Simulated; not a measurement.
# Bi₂Te₃ quintuple layer bilayer from above and from the side

Bi₂Te₃ quintuple layer bilayer; a = 4.353 Å in the plane. The picture shows the structure after relaxing cell and atoms with PBE with D3(BJ) dispersion.

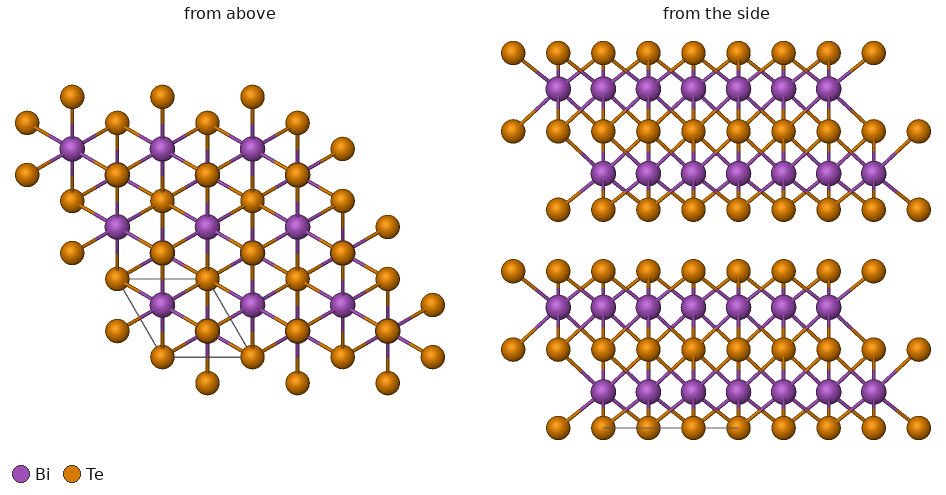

Two layers lie on one another. The gap between them, from the highest nuclei of one to the lowest of the next, measures 2.97 Å, and no bonds cross it. The closest atoms on its two sides are 3.89 Å apart. Around each Bi lie six Te, at the corners of a distorted octahedron, 3.06–3.24 Å away. Seen from above, the upper and lower neighbours of Bi show at different places, turned by about 60°, which tells the octahedron from a prism.

Measured cost: 1.8 min on 8 threads of Arm Neoverse V2, shared host (cell relaxation, PBE-D3(BJ), Bi2Te3, 10 atoms, k-mesh 12×12×1, cutoff 420 eV).
